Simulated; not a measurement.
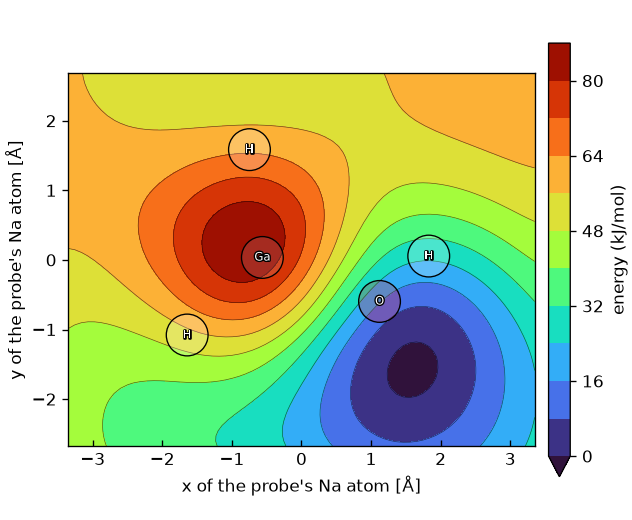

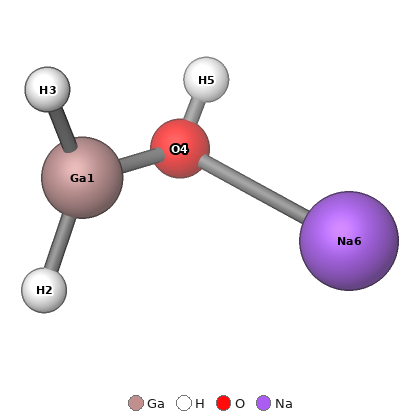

Energy landscape of GaH₃O with the probe Na+. 
- The probe is moved over a plane parallel to the molecule's main plane, 2.70 Å above it.
- Coordinates scanned: (1) x of the probe's Na atom; (2) y of the probe's Na atom.
- Nothing is relaxed (molecule and probe rigid).
- The scan uses an 11 × 9 grid.
- Points are written as (first, second).
- Energies: kJ/mol, counted from the lowest grid point.
- Level of theory: RKS wB97X-V/def2-SVPD.

In the figure: filled contours, labelled circles for the molecule's atoms, projected on the plane. Between grid points the surface is interpolated. The second picture is the structure at the lowest point.

> What does the map say about the system?

The lowest grid point is at (1.34 Å, −1.34 Å) [nearest 1 O at 2.81 Å]. The bottom of the well lies between grid points, at about (1.59 Å, −1.56 Å), about 1.9 kJ/mol lower on the interpolated surface. It is the only kind of minimum in the scanned range. The highest grid point, (−0.67 Å, 0.00 Å) [nearest 1 Ga at 2.70 Å], lies 85 kJ/mol above the lowest. Near the minimum the curvatures are about 0.23 and 0.32 eV/Å² along the soft and the stiff direction.

Time for the 99 points that were run: 47 min on 1 thread of Arm Neoverse N1 (shared host).
